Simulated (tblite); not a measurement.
Run report: C4H10S2, geometry relaxation

The run: geometry relaxation of C4H10S2, SMILES CSCCSC. Method and program: GFN2-xTB geometry optimisation, gas phase (tblite 0.8.0).

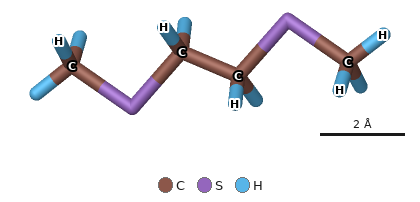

Figure 1. The structure as given in the input (stick view, seen at a tilt).

**Input**
```
{"job": {"xc": "GFN2-xTB", "basis": "xTB", "kind": "relax"}, "charge": 0, "multiplicity": 1}
C     -3.403900    -0.165900    -0.473500
S     -1.898900    -1.115300    -0.256400
C     -0.699500     0.263900    -0.182500
C      0.707000    -0.260300    -0.002900
S      1.891900     1.117700     0.073900
C      3.406500     0.162000     0.289800
H     -4.262600    -0.843800    -0.537000
H     -3.561400     0.515300     0.378300
H     -3.359200     0.411200    -1.398300
H     -0.993000     0.923200     0.649200
H     -0.789000     0.826700    -1.125100
H      0.781300    -0.832100     0.944900
H      0.982800    -0.923300    -0.814900
H      3.570900    -0.511700    -0.557000
H      4.259100     0.855200     0.355000
H      3.360500    -0.413700     1.231500
```

The first line tells a small driver script what to run in tblite; the rest is the geometry in Å.

Run as:
```bash
OMP_NUM_THREADS=1 python <driver script> task.json out
```

**Log**
```
step      E/eV     max force
  0    -547.86950    0.911
  1    -547.90428    0.276
  2    -547.90865    0.136
  3    -547.91014    0.110
  4    -547.91192    0.077
  5    -547.91264    0.077
  6    -547.91306    0.065
  7    -547.91335    0.052
  8    -547.91365    0.051
  9    -547.91389    0.034
 10    -547.91389    0.034
 11    -547.91398    0.023
 12    -547.91407    0.018
 13    -547.91411    0.025
 14    -547.91422    0.035
 15    -547.91429    0.025
 16    -547.91433    0.014
 17    -547.91436    0.013
 18    -547.91440    0.018
 19    -547.91443    0.017
 20    -547.91445    0.007
 21    -547.91446    0.006
 22    -547.91447    0.009
 23    -547.91448    0.013
 24    -547.91449    0.011
 25    -547.91450    0.007
 26    -547.91450    0.008
 27    -547.91451    0.010
 28    -547.91452    0.014
 29    -547.91454    0.011
 30    -547.91454    0.005
 31    -547.91454    0.003
```

**Trajectory as extended XYZ (Å, eV, eV/Å), 7 of the 12 frames kept, from step=0 to step=31**
```
16
Properties=species:S:1:pos:R:3:forces:R:3 step=0 energy=-547.86950
C    -3.4039   -0.1659   -0.4735   -0.7390   0.5240   0.1000
S    -1.8989   -1.1153   -0.2564    0.2350  -0.3060   0.0820
C    -0.6995    0.2639   -0.1825   -0.1630   0.4350  -0.1410
C     0.7070   -0.2603   -0.0029   -0.2130  -0.3910   0.6870
S     1.8919    1.1177    0.0739    0.0640   0.1980  -0.0630
C     3.4065    0.1620    0.2898    0.6540  -0.2970   0.3720
H    -4.2626   -0.8438   -0.5370    0.3890   0.0230   0.0690
H    -3.5614    0.5153    0.3783    0.1430  -0.2710  -0.2840
H    -3.3592    0.4112   -1.3983    0.0870  -0.0340   0.0720
H    -0.9930    0.9232    0.6492    0.1370  -0.2020  -0.1860
H    -0.7890    0.8267   -1.1251    0.0680  -0.1350   0.2380
H     0.7813   -0.8321    0.9449   -0.0310   0.2800  -0.3630
H     0.9828   -0.9233   -0.8149    0.0590  -0.0500  -0.2390
H     3.5709   -0.5117   -0.5570   -0.1540   0.1460   0.1650
H     4.2591    0.8552    0.3550   -0.4740  -0.1520  -0.0590
H     3.3605   -0.4137    1.2315   -0.0620   0.2320  -0.4490
16
Properties=species:S:1:pos:R:3:forces:R:3 step=5 energy=-547.91264
C    -3.4207   -0.1502   -0.4759    0.0520  -0.0120   0.0130
S    -1.9001   -1.1189   -0.2519    0.0040   0.0080   0.0020
C    -0.7030    0.2673   -0.1849    0.0100   0.0090   0.0020
C     0.6978   -0.2689    0.0066    0.0440   0.0070   0.0140
S     1.9003    1.1160    0.0712   -0.0750   0.0110  -0.0120
C     3.4215    0.1528    0.2972   -0.0470   0.0070   0.0000
H    -4.2440   -0.8550   -0.5309    0.0400  -0.0090   0.0010
H    -3.5538    0.5110    0.3758   -0.0020   0.0140  -0.0110
H    -3.3524    0.4165   -1.4001   -0.0080   0.0150   0.0050
H    -0.9860    0.9158    0.6451    0.0050   0.0010   0.0180
H    -0.7812    0.8237   -1.1197    0.0140  -0.0030  -0.0140
H     0.7770   -0.8231    0.9432   -0.0170   0.0050  -0.0020
H     0.9815   -0.9178   -0.8227   -0.0110  -0.0070  -0.0150
H     3.5599   -0.5089   -0.5516    0.0040  -0.0360  -0.0280
H     4.2407    0.8614    0.3527   -0.0180   0.0230  -0.0010
H     3.3552   -0.4125    1.2212    0.0050  -0.0320   0.0280
16
Properties=species:S:1:pos:R:3:forces:R:3 step=11 energy=-547.91398
C    -3.4148   -0.1490   -0.4754    0.0080  -0.0010   0.0050
S    -1.8970   -1.1175   -0.2505    0.0220   0.0030  -0.0030
C    -0.7010    0.2679   -0.1846   -0.0030   0.0050  -0.0010
C     0.6988   -0.2696    0.0065   -0.0120  -0.0060  -0.0010
S     1.8935    1.1162    0.0694    0.0130  -0.0070   0.0060
C     3.4153    0.1518    0.2969   -0.0140   0.0020  -0.0030
H    -4.2330   -0.8592   -0.5296    0.0060   0.0020  -0.0030
H    -3.5525    0.5135    0.3745    0.0050   0.0030   0.0030
H    -3.3519    0.4197   -1.3991    0.0080  -0.0050   0.0020
H    -0.9835    0.9149    0.6472    0.0060   0.0090  -0.0040
H    -0.7770    0.8228   -1.1208    0.0000   0.0060   0.0040
H     0.7740   -0.8222    0.9441    0.0060  -0.0120  -0.0080
H     0.9794   -0.9176   -0.8250    0.0000  -0.0120   0.0100
H     3.5569   -0.5119   -0.5521   -0.0120   0.0110   0.0080
H     4.2312    0.8653    0.3519   -0.0190  -0.0100  -0.0020
H     3.3541   -0.4162    1.2217   -0.0140   0.0130  -0.0130
16
Properties=species:S:1:pos:R:3:forces:R:3 step=16 energy=-547.91433
C    -3.4112   -0.1496   -0.4741   -0.0020   0.0030  -0.0050
S    -1.8927   -1.1169   -0.2512   -0.0030   0.0000   0.0070
C    -0.7001    0.2698   -0.1845    0.0020  -0.0050   0.0000
C     0.6985   -0.2706    0.0066   -0.0040  -0.0050  -0.0010
S     1.8910    1.1161    0.0703   -0.0030   0.0060  -0.0060
C     3.4110    0.1521    0.2961    0.0000   0.0000   0.0010
H    -4.2300   -0.8588   -0.5301    0.0050  -0.0050   0.0060
H    -3.5496    0.5138    0.3753    0.0090  -0.0050   0.0000
H    -3.3481    0.4181   -1.3983    0.0090   0.0060  -0.0020
H    -0.9815    0.9185    0.6465    0.0050  -0.0060   0.0000
H    -0.7765    0.8255   -1.1204    0.0100  -0.0030   0.0030
H     0.7750   -0.8262    0.9424   -0.0080   0.0080   0.0080
H     0.9788   -0.9216   -0.8228   -0.0020   0.0090  -0.0100
H     3.5524   -0.5110   -0.5529   -0.0110  -0.0010   0.0020
H     4.2272    0.8645    0.3513   -0.0010   0.0020   0.0000
H     3.3482   -0.4146    1.2210   -0.0050  -0.0040  -0.0020
16
Properties=species:S:1:pos:R:3:forces:R:3 step=19 energy=-547.91443
C    -3.4099   -0.1495   -0.4745    0.0050  -0.0020   0.0010
S    -1.8920   -1.1169   -0.2504    0.0050  -0.0030   0.0020
C    -0.6995    0.2697   -0.1845   -0.0070  -0.0040   0.0000
C     0.6984   -0.2715    0.0066   -0.0020   0.0050  -0.0020
S     1.8889    1.1169    0.0697    0.0140  -0.0100   0.0010
C     3.4093    0.1523    0.2961   -0.0100   0.0040  -0.0010
H    -4.2281   -0.8595   -0.5293    0.0000   0.0020  -0.0020
H    -3.5470    0.5131    0.3756    0.0010   0.0030   0.0010
H    -3.3453    0.4185   -1.3983    0.0000   0.0020  -0.0010
H    -0.9800    0.9189    0.6463    0.0010  -0.0060   0.0030
H    -0.7747    0.8261   -1.1200    0.0040  -0.0060  -0.0020
H     0.7740   -0.8264    0.9431   -0.0010   0.0060  -0.0020
H     0.9782   -0.9216   -0.8238    0.0010   0.0060   0.0000
H     3.5490   -0.5110   -0.5533   -0.0050   0.0060   0.0080
H     4.2258    0.8646    0.3511   -0.0060  -0.0080   0.0010
H     3.3451   -0.4150    1.2207   -0.0010   0.0040  -0.0090
16
Properties=species:S:1:pos:R:3:forces:R:3 step=25 energy=-547.91450
C    -3.4078   -0.1497   -0.4741   -0.0030   0.0010  -0.0010
S    -1.8907   -1.1182   -0.2496   -0.0010   0.0020   0.0000
C    -0.6996    0.2692   -0.1844    0.0000  -0.0020  -0.0010
C     0.6985   -0.2705    0.0064    0.0000  -0.0020   0.0000
S     1.8884    1.1178    0.0692    0.0010   0.0060   0.0010
C     3.4069    0.1524    0.2958    0.0020  -0.0010   0.0000
H    -4.2267   -0.8587   -0.5297   -0.0020  -0.0010   0.0020
H    -3.5449    0.5133    0.3757    0.0030  -0.0010   0.0020
H    -3.3433    0.4187   -1.3978    0.0060   0.0000  -0.0010
H    -0.9795    0.9177    0.6472   -0.0040   0.0000  -0.0050
H    -0.7738    0.8246   -1.1206   -0.0070   0.0010   0.0020
H     0.7737   -0.8250    0.9429    0.0050   0.0000   0.0030
H     0.9785   -0.9201   -0.8241    0.0040   0.0000  -0.0020
H     3.5458   -0.5108   -0.5534   -0.0020  -0.0010  -0.0010
H     4.2243    0.8632    0.3513    0.0020   0.0000   0.0000
H     3.3425   -0.4150    1.2201   -0.0040  -0.0010   0.0000
16
Properties=species:S:1:pos:R:3:forces:R:3 step=31 energy=-547.91454
C    -3.4063   -0.1496   -0.4738    0.0010  -0.0010   0.0000
S    -1.8904   -1.1199   -0.2491    0.0000  -0.0030   0.0010
C    -0.6999    0.2679   -0.1845   -0.0010   0.0000   0.0000
C     0.6992   -0.2690    0.0064   -0.0010   0.0000   0.0000
S     1.8883    1.1203    0.0694   -0.0030   0.0000  -0.0010
C     3.4052    0.1522    0.2957    0.0010   0.0000   0.0000
H    -4.2264   -0.8573   -0.5299    0.0000   0.0020   0.0010
H    -3.5420    0.5134    0.3763    0.0000  -0.0020  -0.0010
H    -3.3395    0.4188   -1.3974    0.0000   0.0000   0.0010
H    -0.9815    0.9163    0.6466    0.0000   0.0020   0.0000
H    -0.7765    0.8228   -1.1207    0.0010   0.0010   0.0000
H     0.7763   -0.8231    0.9431    0.0000   0.0000  -0.0010
H     0.9807   -0.9180   -0.8242    0.0000   0.0000   0.0010
H     3.5422   -0.5112   -0.5538    0.0000   0.0000   0.0000
H     4.2242    0.8610    0.3514    0.0020  -0.0010   0.0000
H     3.3387   -0.4155    1.2197    0.0010  -0.0010   0.0000
```

**Summary**

| quantity | value |
| --- | --- |
| outcome | converged |
| total energy | −547.9145 eV |
| hardware | 1 CPU thread, shared host |
| peak memory | 0.17 GiB |

The GFN2-xTB geometry optimisation behind this (16 atoms in its input) took 0.17 s (wall time) on one thread of Arm Neoverse V1. The machine was shared, so the time is rough.
